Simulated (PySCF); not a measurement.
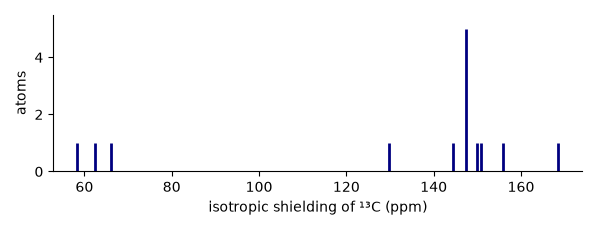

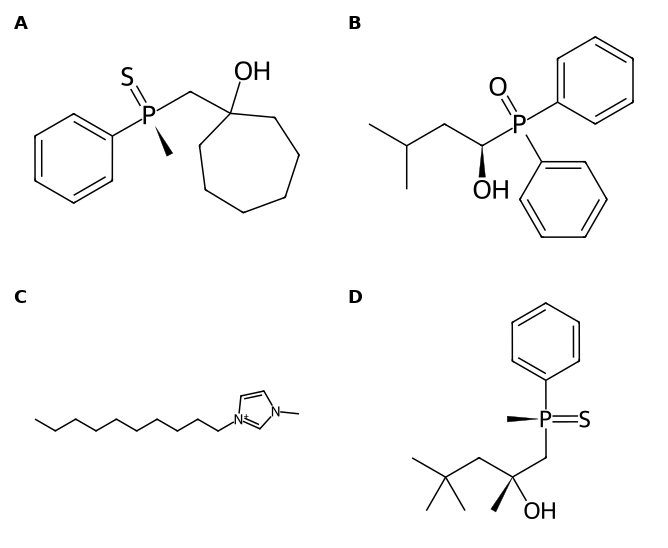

The sticks are computed shieldings of one of the molecules, for one fixed geometry (GFN2-xTB) with near-equal lines merged to their mean. Low shielding means a high chemical shift. Method: GIAO KT3/pcSseg-1 NMR shielding, non-relativistic, gas phase (PySCF 2.14.0).

Match the spectrum to a structure.

Answer. C, `CCCCCCCCCC[n+]1ccn(C)c1`. Its 14 C atoms give lines at 58.4, 62.4, 66.1, 129.8, 144.4, 147.5 (5 atoms), 150.0, 150.9, 155.8, 168.6 ppm.

The geometry is semi-empirical. Around P such bond lengths and angles can be off by a tenth of an ångström or more and by several degrees, and values that hang on the shape move with them.

Cost: 4 timed runs behind this (KT3/pcSseg-1 NMR shielding; inputs of 41 to 43 atoms) needed 34 to 73 s of wall time each, on one thread of various Arm Neoverse and Intel Xeon processors. The hosts were shared with other jobs, which can slow a run.
